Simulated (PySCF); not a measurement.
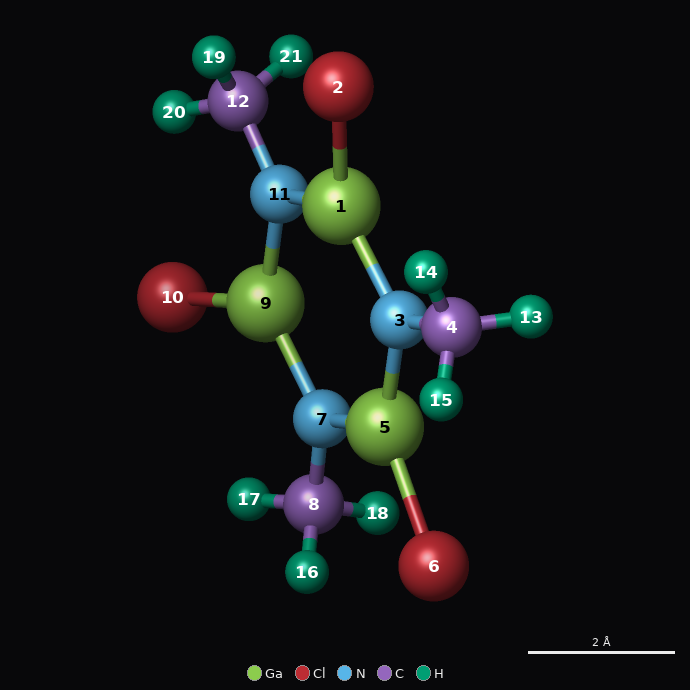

Computed geometry: PBE0-D3(BJ)/def2-SVP optimisation. No frequency run is at hand to confirm it as a minimum.

What are the angles Ga1–N3–C4, Cl2–Ga1–N3, N3–C4–H13, N3–Ga5–Cl6, C4–N3–Ga5, Ga5–N7–C8, Ga5–N7–Ga9, N7–C8–H18, N7–Ga9–Cl10, C8–N7–Ga9, Cl10–Ga9–N11, N11–C12–H19?

```json
{"angle": "Ga1–N3–C4", "degrees": "120.7"}
{"angle": "Cl2–Ga1–N3", "degrees": "118.9"}
{"angle": "N3–C4–H13", "degrees": "112.0"}
{"angle": "N3–Ga5–Cl6", "degrees": "119.0"}
{"angle": "C4–N3–Ga5", "degrees": "120.5"}
{"angle": "Ga5–N7–C8", "degrees": "120.6"}
{"angle": "Ga5–N7–Ga9", "degrees": "118.4"}
{"angle": "N7–C8–H18", "degrees": "112.0"}
{"angle": "N7–Ga9–Cl10", "degrees": "119.3"}
{"angle": "C8–N7–Ga9", "degrees": "120.9"}
{"angle": "Cl10–Ga9–N11", "degrees": "119.1"}
{"angle": "N11–C12–H19", "degrees": "111.5"}
```

Time and hardware: the PBE0-D3(BJ)/def2-SVP geometry optimisation behind this (21 atoms in its input) needed 6.5 min of wall time on 2 threads of AMD EPYC 9R45, with a peak memory of 2.9 GiB. The host was shared with other jobs.
